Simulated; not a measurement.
**Single-point calculation, with input and output: C₃H₁₂AlN (charge +1)**

- system: C₃H₁₂AlN, charge +1, multiplicity 2
- method: wB97X/6-31G*, UKS

The run did not end well. The geometry is that of the parent species in another charge or spin state. The geometry comes from this level: PBE0-D4/def2-TZVP.

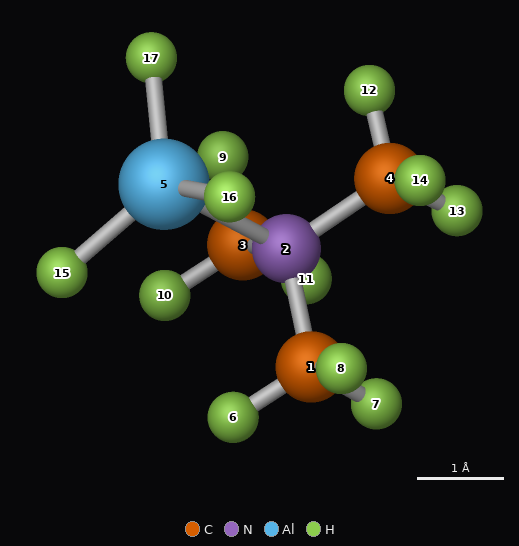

Fig. 1: The structure (ball-and-stick view, seen at a tilt; atoms are numbered from 1 in the order of the input). Sticks mark near contacts.

Input:
```yaml
crystal:
  periodic: [false, false, false]
  atoms:
    - {symbol: C, position_ang: [-0.410030, 0.333490, -1.422360]}
    - {symbol: "N", position_ang: [0.091540, -0.040900, -0.095470]}
    - {symbol: C, position_ang: [1.374430, 0.621560, 0.164800]}
    - {symbol: C, position_ang: [0.248370, -1.496930, -0.007280]}
    - {symbol: Al, position_ang: [-1.266110, 0.565730, 1.320390]}
    - {symbol: H, position_ang: [-0.544290, 1.414480, -1.463590]}
    - {symbol: H, position_ang: [0.293440, 0.022320, -2.203250]}
    - {symbol: H, position_ang: [-1.374660, -0.145770, -1.589950]}
    - {symbol: H, position_ang: [1.721230, 0.353090, 1.162760]}
    - {symbol: H, position_ang: [1.236220, 1.701960, 0.121050]}
    - {symbol: H, position_ang: [2.123090, 0.318450, -0.576240]}
    - {symbol: H, position_ang: [0.596680, -1.760740, 0.991400]}
    - {symbol: H, position_ang: [0.969260, -1.853650, -0.751970]}
    - {symbol: H, position_ang: [-0.717070, -1.973220, -0.178530]}
    - {symbol: H, position_ang: [-1.270920, 2.146180, 1.036030]}
    - {symbol: H, position_ang: [-2.552060, -0.268800, 0.842230]}
    - {symbol: H, position_ang: [-0.519120, 0.062750, 2.649950]}
basis:
  gaussian: {orbitals: 6-31G_st_-spherical.json}
magnetization: {spin_polarized: true, initial_magnetization: 1}
hamiltonian: {xc: {name: wB97X}}
output: {orbitals: {seedname: orbitals}}
total_charge: 1
accuracy: high
```

Machine: 1 thread of Intel Xeon (Sapphire Rapids), 32 GiB of memory available, shared host.

Command:
```bash
dft run in.yaml --threads 1 --pin off --max-ram 3480MiB --events-out events.jsonl --progress --plain --runs-dir runs
```

Log:
```
Functional definition: wB97X
  name "wB97X"
  parameter omega = 0.3/bohr
  parameter cx = 0.157706
  parameter cx1 = 0.726479
  parameter cx2 = 1.04760
  parameter cx3 = -5.70635
  parameter cx4 = 13.2794
  parameter css1 = -4.33879
  parameter css2 = 18.2308
  parameter css3 = -31.7430
  parameter css4 = 17.2901
  parameter cos1 = 2.37031
  parameter cos2 = -11.3995
  parameter cos3 = 6.58405
  parameter cos4 = -3.78132
  exchange = spin_sum(e_x_unif_sr(omega)*poly(b97_u_x, 1 - cx, cx1, cx2, cx3, cx4)) + cx*exact_x_sr(omega)
      + exact_x_lr(omega)
  correlation = spin_sum(e_c_pw_same_spin*poly(b97_u_same, 1, css1, css2, css3, css4))
      + integral(e_c_pw_opposite_spin*poly(b97_u_opposite, 1, cos1, cos2, cos3, cos4))
2572 factors; integrals over basis functions are off by at most 3.6e-9 eV
492 factors; integrals over basis functions are off by at most 2.1e-9 eV
mean field evaluation 1: about -11375.4936 eV, gradient 3.6e1 eV
mean field evaluation 2: about -11377.0685 eV, gradient 3.3e1 eV
mean field evaluation 4: about -11381.8176 eV, gradient 1.6e0 eV
mean field evaluation 8: about -11382.0955 eV, gradient 2.2e-1 eV
mean field evaluation 16: about -11382.1028 eV, gradient 3.2e-2 eV
mean field evaluation 32: about -11382.1044 eV, gradient 2.5e-7 eV
mean field evaluation 64: about -11382.1043 eV, gradient 4.0e-2 eV
```

Outcome:

```tsv
quantity	value
outcome	stopped at the time limit
wall time	6 min
peak memory	1.4 GiB
```

Diagnosis:

The run was cut off by its time limit, so the output is incomplete.
